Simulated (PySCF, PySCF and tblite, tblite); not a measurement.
# C₄H₈O: conformers and averaged spectra, part 4 of 4

PySCF and tblite. Atoms count from 0.

## Step 26: Couplings, conformer 1: B3LYP/pcSseg-1+pcJ-1

Job settings and geometry (Å):

```
{"job": {"xc": "B3LYP", "basis": {"default": "pcSseg-1", "H": "pcJ-1"}, "nuclei": ["H", "F", "P", "Si", "B"], "kind": "j"}, "charge": 0, "multiplicity": 1}
C     -0.949043    -0.541694    -1.584940
C     -0.871681     0.317525    -0.563982
C      0.403344     0.838627     0.019445
C      0.762234     0.078685     1.299351
O      0.977522    -1.280453     1.062258
H     -0.051954    -0.869946    -2.120714
H     -1.908944    -0.928690    -1.937424
H     -1.798054     0.620388    -0.057797
H      0.310557     1.913204     0.250723
H      1.228135     0.719144    -0.702055
H     -0.031606     0.247005     2.057546
H      1.694751     0.485788     1.721291
H      0.230350    -1.599095     0.538572
```

Log:

```text
coarse grid: 10392 points
cycle   1  E = -232.2815341293  dE =  4.138e-01  |g| = 6.987e-01  |ddm| = 2.660e+00
cycle   2  E = -232.1849320761  dE =  9.660e-02  |g| = 1.017e+00  |ddm| = 1.428e+00
cycle   3  E = -232.3748601323  dE = -1.899e-01  |g| = 9.719e-02  |ddm| = 9.621e-01
cycle   4  E = -232.3766208552  dE = -1.761e-03  |g| = 3.564e-02  |ddm| = 9.715e-02
cycle   5  E = -232.3769132593  dE = -2.924e-04  |g| = 1.096e-02  |ddm| = 3.505e-02
cycle   6  E = -232.3769351362  dE = -2.188e-05  |g| = 5.303e-03  |ddm| = 1.115e-02
cycle   7  E = -232.3769423044  dE = -7.168e-06  |g| = 5.078e-04  |ddm| = 4.052e-03
final grid: 99016 points
cycle   8  E = -232.4278206001  dE = -3.445e-05  |g| = 5.670e-03  |ddm| = 2.213e-02
cycle   9  E = -232.4278162716  dE =  4.329e-06  |g| = 7.242e-03  |ddm| = 9.372e-03
cycle  10  E = -232.4278282796  dE = -1.201e-05  |g| = 8.073e-04  |ddm| = 5.444e-03
cycle  11  E = -232.4278283892  dE = -1.097e-07  |g| = 1.805e-04  |ddm| = 6.902e-04
cycle  12  E = -232.4278283952  dE = -5.919e-09  |g| = 4.644e-05  |ddm| = 1.558e-04
cycle  13  E = -232.4278283955  dE = -3.403e-10  |g| = 2.738e-05  |ddm| = 5.194e-05
converged SCF energy = -232.4278283955

Indirect spin-spin couplings (Hz)
  i      j    bonds     total        FC       PSO       DSO        SD
  5 H    6 H    2      2.435     2.577     3.261    -3.404         -
  5 H    7 H    3     17.779    18.687     2.281    -3.189         -
  5 H    8 H    4     -2.291    -2.010     1.159    -1.439         -
  5 H    9 H    4     -0.596    -0.752    -1.333     1.489         -
  6 H    7 H    3     11.261    11.721     0.115    -0.576         -
  6 H    8 H    4     -1.214    -0.917     1.378    -1.675         -
  6 H    9 H    4     -0.835    -0.477     1.277    -1.635         -
  7 H    8 H    3      5.977     6.007     0.266    -0.296         -
  7 H    9 H    3     11.590    12.033     2.312    -2.754         -
  7 H   10 H    4     -0.183    -0.313    -0.709     0.839         -
  7 H   11 H    4     -0.673    -0.441     1.341    -1.573         -
  8 H    9 H    2    -13.732   -13.693     2.045    -2.085         -
  8 H   10 H    3      1.864     1.882     0.251    -0.269         -
  8 H   11 H    3      3.116     3.167     0.219    -0.270         -
  8 H   12 H    4     -0.984    -0.636     1.598    -1.946         -
  9 H   10 H    3     12.873    13.289     2.350    -2.766         -
  9 H   11 H    3      5.040     5.091     0.208    -0.259         -
  9 H   12 H    4     -0.470    -0.317     0.131    -0.284         -
 10 H   11 H    2    -12.545   -12.424     1.855    -1.976         -
 10 H   12 H    3     -0.154     0.126     1.038    -1.318         -
 11 H   12 H    3     16.778    17.340     3.925    -4.487         -
```

Wall time 12 s (1 thread of Arm Neoverse V2, shared host); peak memory 0.76 GiB.

This run: HOMO -7.28 eV, LUMO -0.28 eV; dipole 1.71 D.

## Step 27: Couplings, conformer 2: B3LYP/pcSseg-1+pcJ-1

Job settings and geometry (Å):

```
{"job": {"xc": "B3LYP", "basis": {"default": "pcSseg-1", "H": "pcJ-1"}, "nuclei": ["H", "F", "P", "Si", "B"], "kind": "j"}, "charge": 0, "multiplicity": 1}
C      2.191922     0.180225    -0.212601
C      1.090658     0.151260     0.539129
C     -0.180811    -0.549138     0.185405
C     -1.353818     0.409506    -0.009587
O     -2.568602    -0.253898    -0.219365
H      2.242037    -0.347618    -1.170910
H      3.086137     0.724591     0.101937
H      1.088491     0.697743     1.491769
H     -0.463452    -1.257134     0.984304
H     -0.037491    -1.143725    -0.734302
H     -1.115189     1.116508    -0.829807
H     -1.485080     1.020357     0.898786
H     -2.499187    -0.748192    -1.042487
```

Log:

```text
coarse grid: 10392 points
cycle   1  E = -232.2792332291  dE =  4.105e-01  |g| = 6.979e-01  |ddm| = 2.668e+00
cycle   2  E = -232.1931626214  dE =  8.607e-02  |g| = 9.912e-01  |ddm| = 1.419e+00
cycle   3  E = -232.3731540191  dE = -1.800e-01  |g| = 9.543e-02  |ddm| = 9.362e-01
cycle   4  E = -232.3748371631  dE = -1.683e-03  |g| = 3.415e-02  |ddm| = 9.788e-02
cycle   5  E = -232.3751106481  dE = -2.735e-04  |g| = 9.117e-03  |ddm| = 3.354e-02
cycle   6  E = -232.3751248330  dE = -1.418e-05  |g| = 5.075e-03  |ddm| = 9.748e-03
cycle   7  E = -232.3751314131  dE = -6.580e-06  |g| = 3.682e-04  |ddm| = 3.676e-03
final grid: 99016 points
cycle   8  E = -232.4260969535  dE = -3.360e-05  |g| = 5.159e-03  |ddm| = 1.844e-02
cycle   9  E = -232.4260940899  dE =  2.864e-06  |g| = 6.197e-03  |ddm| = 8.805e-03
cycle  10  E = -232.4261036066  dE = -9.517e-06  |g| = 7.904e-04  |ddm| = 5.067e-03
cycle  11  E = -232.4261037214  dE = -1.148e-07  |g| = 2.208e-04  |ddm| = 7.315e-04
cycle  12  E = -232.4261037303  dE = -8.915e-09  |g| = 8.810e-05  |ddm| = 1.797e-04
cycle  13  E = -232.4261037321  dE = -1.790e-09  |g| = 1.768e-05  |ddm| = 7.226e-05
cycle  14  E = -232.4261037321  dE = -6.935e-11  |g| = 3.676e-06  |ddm| = 1.584e-05
converged SCF energy = -232.4261037321

Indirect spin-spin couplings (Hz)
  i      j    bonds     total        FC       PSO       DSO        SD
  5 H    6 H    2      2.123     2.271     3.330    -3.477         -
  5 H    7 H    3     17.534    18.455     2.316    -3.238         -
  5 H    8 H    4     -3.047    -2.797     0.965    -1.215         -
  5 H    9 H    4     -0.424    -0.589    -1.358     1.523         -
  6 H    7 H    3     11.236    11.708     0.137    -0.610         -
  6 H    8 H    4     -2.533    -2.242     1.317    -1.608         -
  6 H    9 H    4     -0.464    -0.102     1.272    -1.634         -
  6 H   12 H    6     -0.182    -0.023     0.744    -0.903         -
  7 H    8 H    3      4.727     4.791     0.443    -0.507         -
  7 H    9 H    3     12.077    12.525     2.358    -2.806         -
  7 H   10 H    4     -0.272    -0.186     0.501    -0.587         -
  7 H   12 H    5     -0.180     0.048     1.222    -1.450         -
  8 H    9 H    2    -13.254   -13.275     1.904    -1.883         -
  8 H   10 H    3     12.489    12.911     2.381    -2.803         -
  8 H   11 H    3      4.874     4.922     0.351    -0.398         -
  8 H   12 H    4     -0.431    -0.231     0.590    -0.791         -
  9 H   10 H    3      5.957     6.016     0.258    -0.316         -
  9 H   11 H    3     13.865    14.298     2.353    -2.786         -
 10 H   11 H    2    -13.374   -13.271     1.765    -1.868         -
 10 H   12 H    3      2.292     2.503     0.731    -0.942         -
 11 H   12 H    3     17.367    17.948     4.049    -4.630         -
```

Run time: 12 s. Hardware: 1 thread of Arm Neoverse V2, shared host; peak memory 0.75 GiB.

This run: HOMO -7.16 eV, LUMO 0.00 eV; dipole 1.41 D.

## Step 28: Couplings, conformer 3: B3LYP/pcSseg-1+pcJ-1

Job settings and geometry (Å):

```
{"job": {"xc": "B3LYP", "basis": {"default": "pcSseg-1", "H": "pcJ-1"}, "nuclei": ["H", "F", "P", "Si", "B"], "kind": "j"}, "charge": 0, "multiplicity": 1}
C     -2.205997     0.186769     0.305021
C     -1.139092    -0.013254    -0.469705
C      0.237267     0.499591    -0.192908
C      1.263956    -0.614963    -0.002768
O      2.550066    -0.131532     0.265710
H     -2.139774     0.778459     1.224168
H     -3.184967    -0.227081     0.049242
H     -1.256057    -0.615573    -1.380809
H      0.241356     1.142040     0.702154
H      0.567575     1.131370    -1.040501
H      1.249085    -1.287374    -0.886030
H      0.972776    -1.232299     0.861807
H      2.839417     0.384333    -0.494143
```

Log:

```text
coarse grid: 10392 points
cycle   1  E = -232.2785105776  dE =  4.105e-01  |g| = 7.004e-01  |ddm| = 2.668e+00
cycle   2  E = -232.1890176542  dE =  8.949e-02  |g| = 1.000e+00  |ddm| = 1.432e+00
cycle   3  E = -232.3732261153  dE = -1.842e-01  |g| = 9.651e-02  |ddm| = 9.480e-01
cycle   4  E = -232.3749253555  dE = -1.699e-03  |g| = 3.704e-02  |ddm| = 1.010e-01
cycle   5  E = -232.3752358169  dE = -3.105e-04  |g| = 1.227e-02  |ddm| = 3.662e-02
cycle   6  E = -232.3752679187  dE = -3.210e-05  |g| = 4.808e-03  |ddm| = 1.168e-02
cycle   7  E = -232.3752737931  dE = -5.874e-06  |g| = 3.287e-04  |ddm| = 3.541e-03
final grid: 99016 points
cycle   8  E = -232.4259367220  dE = -3.358e-05  |g| = 5.482e-03  |ddm| = 2.056e-02
cycle   9  E = -232.4259329573  dE =  3.765e-06  |g| = 6.814e-03  |ddm| = 9.242e-03
cycle  10  E = -232.4259440314  dE = -1.107e-05  |g| = 8.997e-04  |ddm| = 5.485e-03
cycle  11  E = -232.4259441819  dE = -1.505e-07  |g| = 2.039e-04  |ddm| = 7.856e-04
cycle  12  E = -232.4259441890  dE = -7.029e-09  |g| = 1.026e-04  |ddm| = 1.873e-04
cycle  13  E = -232.4259441915  dE = -2.504e-09  |g| = 1.717e-05  |ddm| = 8.274e-05
cycle  14  E = -232.4259441915  dE = -6.861e-11  |g| = 3.613e-06  |ddm| = 1.645e-05
converged SCF energy = -232.4259441915

Indirect spin-spin couplings (Hz)
  i      j    bonds     total        FC       PSO       DSO        SD
  5 H    6 H    2      2.154     2.305     3.332    -3.483         -
  5 H    7 H    3     17.569    18.490     2.317    -3.238         -
  5 H    8 H    4     -0.413    -0.576    -1.336     1.498         -
  5 H    9 H    4     -3.112    -2.867     0.917    -1.162         -
  5 H   12 H    6     -0.155     0.002     0.688    -0.845         -
  6 H    7 H    3     11.282    11.756     0.132    -0.605         -
  6 H    8 H    4     -0.478    -0.117     1.276    -1.636         -
  6 H    9 H    4     -2.752    -2.461     1.302    -1.593         -
  6 H   12 H    6     -0.203    -0.025     0.842    -1.020         -
  7 H    8 H    3     12.680    13.127     2.369    -2.817         -
  7 H    9 H    3      4.535     4.602     0.459    -0.525         -
  7 H   11 H    4     -0.299    -0.214     0.485    -0.570         -
  8 H    9 H    2    -13.506   -13.531     1.893    -1.867         -
  8 H   10 H    3     13.093    13.517     2.352    -2.776         -
  8 H   11 H    3      5.763     5.808     0.240    -0.285         -
  8 H   12 H    4     -0.393    -0.188     0.614    -0.820         -
  9 H   10 H    3      5.166     5.228     0.374    -0.436         -
  9 H   11 H    3     13.621    14.051     2.379    -2.810         -
 10 H   11 H    2    -13.277   -13.172     1.763    -1.867         -
 10 H   12 H    3      1.991     2.206     0.793    -1.008         -
 11 H   12 H    3     17.577    18.156     4.052    -4.631         -
```

Run time: 12 s. Hardware: 1 thread of Arm Neoverse V2, shared host; peak memory 0.74 GiB.

Key values: HOMO -7.15 eV, LUMO 0.00 eV; dipole 1.60 D.

## Step 29: Couplings, conformer 4: B3LYP/pcSseg-1+pcJ-1

Job settings and geometry (Å):

```
{"job": {"xc": "B3LYP", "basis": {"default": "pcSseg-1", "H": "pcJ-1"}, "nuclei": ["H", "F", "P", "Si", "B"], "kind": "j"}, "charge": 0, "multiplicity": 1}
C      2.148217     0.288139    -0.870262
C      0.883536     0.560110    -0.547143
C     -0.055844    -0.379995     0.138459
C     -1.392129    -0.519857    -0.586340
O     -2.068361     0.700805    -0.727240
H      2.604371    -0.679888    -0.636063
H      2.777981     1.022688    -1.379368
H      0.457513     1.536654    -0.806616
H     -0.259637    -0.012409     1.164073
H      0.407555    -1.373873     0.255704
H     -2.013995    -1.276300    -0.066729
H     -1.219681    -0.895700    -1.607472
H     -2.273913     1.030113     0.154243
```

Log:

```text
coarse grid: 10392 points
cycle   1  E = -232.2768186348  dE =  4.106e-01  |g| = 7.050e-01  |ddm| = 2.665e+00
cycle   2  E = -232.1775826520  dE =  9.924e-02  |g| = 1.025e+00  |ddm| = 1.442e+00
cycle   3  E = -232.3734859473  dE = -1.959e-01  |g| = 9.416e-02  |ddm| = 9.655e-01
cycle   4  E = -232.3750908166  dE = -1.605e-03  |g| = 3.419e-02  |ddm| = 9.456e-02
cycle   5  E = -232.3753745484  dE = -2.837e-04  |g| = 4.939e-03  |ddm| = 3.026e-02
cycle   6  E = -232.3753795734  dE = -5.025e-06  |g| = 1.021e-03  |ddm| = 4.974e-03
final grid: 99016 points
cycle   7  E = -232.4262770541  dE = -3.451e-05  |g| = 5.769e-03  |ddm| = 1.858e-02
cycle   8  E = -232.4262707149  dE =  6.339e-06  |g| = 7.752e-03  |ddm| = 1.023e-02
cycle   9  E = -232.4262849847  dE = -1.427e-05  |g| = 1.178e-03  |ddm| = 6.187e-03
cycle  10  E = -232.4262853036  dE = -3.189e-07  |g| = 2.199e-04  |ddm| = 9.459e-04
cycle  11  E = -232.4262853130  dE = -9.396e-09  |g| = 1.153e-04  |ddm| = 2.098e-04
cycle  12  E = -232.4262853157  dE = -2.711e-09  |g| = 1.781e-05  |ddm| = 9.390e-05
cycle  13  E = -232.4262853158  dE = -5.889e-11  |g| = 3.863e-06  |ddm| = 1.619e-05
converged SCF energy = -232.4262853158

Indirect spin-spin couplings (Hz)
  i      j    bonds     total        FC       PSO       DSO        SD
  5 H    6 H    2      2.286     2.424     3.328    -3.467         -
  5 H    7 H    3     18.095    18.999     2.278    -3.182         -
  5 H    8 H    4     -3.396    -3.176     0.724    -0.944         -
  5 H    9 H    4     -0.462    -0.613    -1.287     1.438         -
  5 H   12 H    6     -0.248    -0.041     0.903    -1.110         -
  6 H    7 H    3     11.488    11.937     0.117    -0.566         -
  6 H    8 H    4     -3.363    -3.065     1.276    -1.574         -
  6 H    9 H    4     -0.616    -0.255     1.292    -1.654         -
  6 H   10 H    5      0.297     0.509     1.086    -1.298         -
  6 H   12 H    6     -0.213    -0.031     0.780    -0.962         -
  7 H    8 H    3      3.440     3.531     0.642    -0.733         -
  7 H    9 H    3     12.456    12.902     2.359    -2.805         -
  7 H   10 H    4     -0.739    -0.468     1.488    -1.760         -
  7 H   11 H    4     -0.321    -0.246     0.242    -0.317         -
  8 H    9 H    2    -16.446   -16.461     1.904    -1.889         -
  8 H   10 H    3      5.162     5.231     0.281    -0.350         -
  8 H   11 H    3     14.270    14.700     2.377    -2.807         -
  9 H   10 H    3      1.958     1.988     0.077    -0.107         -
  9 H   11 H    3      2.134     2.190     0.339    -0.396         -
  9 H   12 H    4     -1.105    -0.823     1.521    -1.803         -
 10 H   11 H    2    -13.176   -13.039     1.859    -1.996         -
 10 H   12 H    3      2.207     2.409     0.768    -0.969         -
 11 H   12 H    3     17.306    17.872     4.040    -4.605         -
```

Wall time 12 s (1 thread of Arm Neoverse V2, shared host); peak memory 0.74 GiB.

This run: HOMO -7.07 eV, LUMO 0.08 eV; dipole 1.70 D.

## Step 30: Averages: properties at PBE0/pcSseg-1

Job settings and geometry (Å):

```
{"job": {"study": "conf", "smiles": "C=CCCO", "search": {"seed": 7564, "n_embed": 150, "ff_keep": 22, "window": 4.0, "nmax": 7, "temps": [200, 250, 298.15, 350, 400], "t_ref": 298.15, "order": 0.001, "geom": true}, "level": {"nmr": {"xc": "PBE0", "basis": "pcSseg-1"}, "sp": {"xc": "PBE0", "basis": "def2-TZVP"}, "j": {"xc": "B3LYP", "basis": {"default": "pcSseg-1", "H": "pcJ-1"}, "nuclei": ["H", "F", "P", "Si", "B"], "top": 4}}, "kind": "conf"}, "charge": 0, "multiplicity": 1}
C     -0.949043    -0.541694    -1.584940
C     -0.871681     0.317525    -0.563982
C      0.403344     0.838627     0.019445
C      0.762234     0.078685     1.299351
O      0.977522    -1.280453     1.062258
H     -0.051954    -0.869946    -2.120714
H     -1.908944    -0.928690    -1.937424
H     -1.798054     0.620388    -0.057797
H      0.310557     1.913204     0.250723
H      1.228135     0.719144    -0.702055
H     -0.031606     0.247005     2.057546
H      1.694751     0.485788     1.721291
H      0.230350    -1.599095     0.538572
```

Log:

```text
conformer  sym    E(xTB)   E(DFT)   G(298.15 K)  weight  dipole/D
    1     C1      0.000    0.000    0.000   0.7662    1.687
    2     C1      0.600    1.730    1.653   0.0471    1.339
    3     C1      0.733    1.843    1.742   0.0405    1.548
    4     C1      0.957    1.877    1.791   0.0373    1.656
    5     C1      1.073    1.746    1.721   0.0420    1.320
    6     C1      1.211    1.381    1.585   0.0528    1.761
    7     C1      1.456    2.384    2.364   0.0142    1.579

mean shielding (ppm) by class
class atoms           200 K      250 K   298.15 K      350 K      400 K
  0 C  0             56.547     56.955       57.4     57.859     58.248
  1 C  1             39.011     39.082     39.163     39.247     39.319
  2 C  2            143.421    143.327    143.219     143.11     143.02
  3 C  3            124.343    123.998    123.615    123.219    122.888
  4 O  4            303.564    303.047     302.48    301.901    301.422
  5 H  5             25.787     25.795     25.804     25.814     25.823
  6 H  6             25.735     25.749     25.765     25.781     25.795
  7 H  7             25.283      25.27     25.256     25.241     25.229
  8 H  8,9           29.095     29.098     29.101     29.105     29.108
  9 H  10,11         27.858     27.839     27.818     27.797     27.779
 10 H  12            30.462      30.53     30.608     30.689     30.759
```

The search (ETKDG and KDG, MMFF94s, GFN2-xTB) embedded 150 structures, kept 13 distinct ones after the force field and 13 after xTB; 7 were carried on (window 4.0 kcal/mol at the search's own energies). Energies: PBE0/def2-TZVP with D3(BJ).

Conformer by conformer (298 K):

```tsv
no.	group	mirror pair	ΔE xTB	ΔE DFT	ΔG	weight (%)	μ (D)	C0–C1–C2–C3 (°)	C1–C2–C3–O4 (°)	C2–C3–O4–H12 (°)	A, B, C (GHz)
1	C1	yes	0.00	0.00	0.00	76.6	1.69	-100	62	-49	8.94, 3.51, 2.83
2	C1	yes	0.60	1.73	1.65	4.7	1.34	-116	-174	-64	19.76, 2.17, 2.14
3	C1	yes	0.73	1.84	1.74	4.0	1.55	118	-180	-62	19.82, 2.16, 2.14
4	C1	yes	0.96	1.88	1.79	3.7	1.66	-129	-59	-63	13.02, 2.66, 2.42
5	C1	yes	1.07	1.75	1.72	4.2	1.32	115	60	-73	12.13, 2.74, 2.48
6	C1	yes	1.21	1.38	1.58	5.3	1.76	12	65	-49	8.36, 3.77, 2.98
7	C1	yes	1.46	2.38	2.36	1.4	1.58	2	-177	-62	14.91, 2.57, 2.26
```

Energies in kcal/mol. ΔG holds xTB vibrations and rotation, symmetry numbers and mirror pairs.

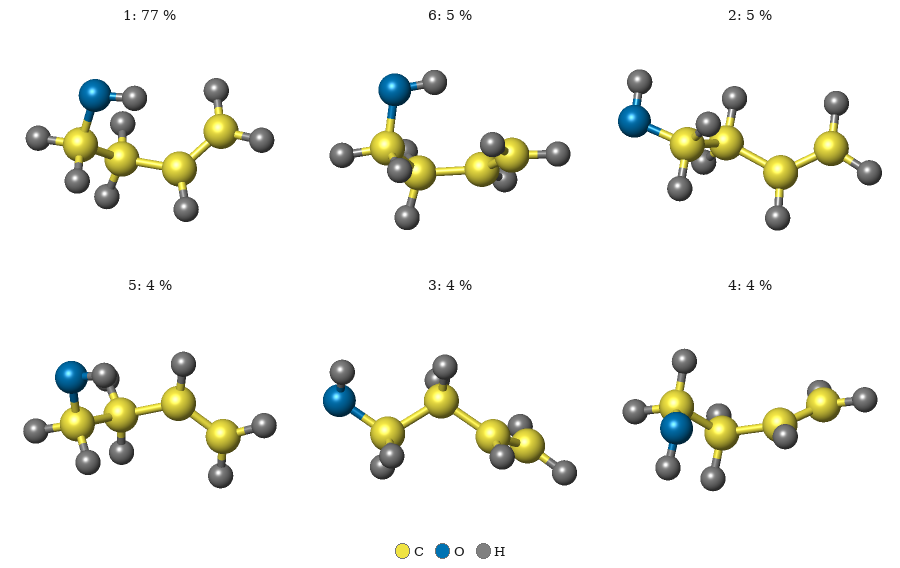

Conformers, most populated first.

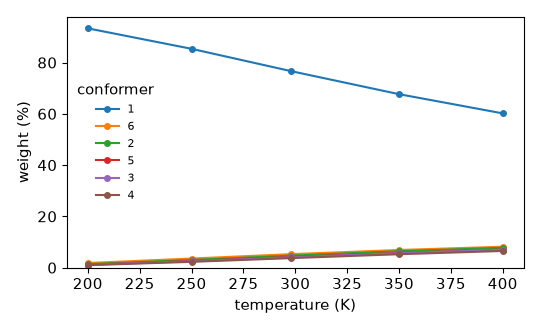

Weights against temperature.

Other ways of weighting, at the same temperature:

```tsv
scheme	1	6	2	5	3	4	mean μ (D)
DFT free energy	77	5	5	4	4	4	1.65
DFT energy, symmetry counted	76	7	4	4	3	3	1.66
DFT energy alone	76	7	4	4	3	3	1.66
xTB energy, symmetry counted	45	6	16	7	13	9	1.58
xTB free energy	43	4	18	7	15	10	1.57
lowest conformer only	100	0	0	0	0	0	1.69
equal weights	14	14	14	14	14	14	1.56
conformers found from three starts alone	95	0	0	0	5	0	1.68
```

Shifts against references run at the same level (¹⁷O H2O 334.6, ¹³C TMS 184.4, ¹H TMS 31.27 ppm of shielding), by class of atoms, at 298 K:

```tsv
atoms	environment	no. 1	no. 6	no. 2	average
C1	alkene CH	145.4	146.5	143.1	145.2
C0	terminal =CH2 carbon	128.2	119.1	125.0	127.0
C3	sp3 CH2 bonded to O	59.8	58.2	66.1	60.8
C2	allylic sp3 CH2	40.9	37.4	44.7	41.2
H7	hydrogen on an alkene CH	5.97	6.19	5.90	6.01
H6	hydrogen on a terminal =CH2 carbon	5.54	5.44	5.29	5.50
H5	hydrogen on a terminal =CH2 carbon	5.48	5.43	5.39	5.46
H10, H11	hydrogen on an sp3 CH2 bonded to O	3.39	3.86	3.47	3.45
H8, H9	hydrogen on an allylic sp3 CH2	2.17	2.22	2.14	2.17
H12	hydrogen on an alcohol oxygen	0.86	0.83	-0.23	0.66
O4	alcohol oxygen	30.6	32.1	43.2	32.1
```

Couplings (Hz, B3LYP/pcSseg-1+pcJ-1; one pair named for each class), from conformers that hold 89 % of the weight:

```tsv
pair	bonds	no. 1	no. 2	no. 3	average
H8–H9	2	-13.7	-13.2	-13.5	-13.8
H10–H11	2	-12.5	-13.4	-13.3	-12.7
H5–H6	2	2.4	2.1	2.1	2.4
H5–H7	3	17.8	17.5	17.6	17.8
H6–H7	3	11.3	11.2	11.3	11.3
H7–H8	3	8.8	8.4	8.6	8.7
H10–H12	3	8.3	9.8	9.8	8.5
H8–H11	3	8.0	5.4	5.5	7.8
H8–H10	3	3.5	13.2	13.4	4.4
H5–H8	4	-1.4	-1.7	-1.8	-1.5
H6–H8	4	-1.0	-1.5	-1.6	-1.1
H8–H12	4	-0.7	-0.2	-0.2	-0.7
```

Effective distances for nuclear Overhauser effects, ⟨r⁻⁶⟩^(−1/6) over all pairs of two classes (Å): H5···H6 1.87; H6···H7 2.44; H10···H12 2.54; H8···H10 2.57; H7···H8 2.68; H5···H8 2.77; H5···H12 2.78; H8···H12 2.97.

## Step 31: Summary of results

The summary covers parts 1 to 4.

| quantity | value |
| --- | --- |
| conformers | 7; the first in weight is no. 1 (C1), 77 % at 298 K |
| root-mean-square dipole | 1.65 D |
| averaged ¹³C shifts (PBE0/pcSseg-1) | 145.2, 127.0, 60.8, 41.2 ppm |
| averaged ¹H shifts (PBE0/pcSseg-1) | 6.01, 5.50, 5.46, 3.45, 2.17, 0.66 ppm |

At 298 K conformer 1 holds 77 % of the ensemble (93 % at 200 K, 60 % at 400 K). Among conformers over 5 %, C0 differs by 9.1 ppm, while the average moves by 1.7 ppm from 200 to 400 K. Among vicinal couplings, H8–H10 differs most between the conformers listed (3.5 for no. 1, 13.2 for no. 2, 13.4 for no. 3; average 4.4 Hz). Protons on O, N, S or Se exchange and bind to solvent, so their values hold for the lone molecule only.
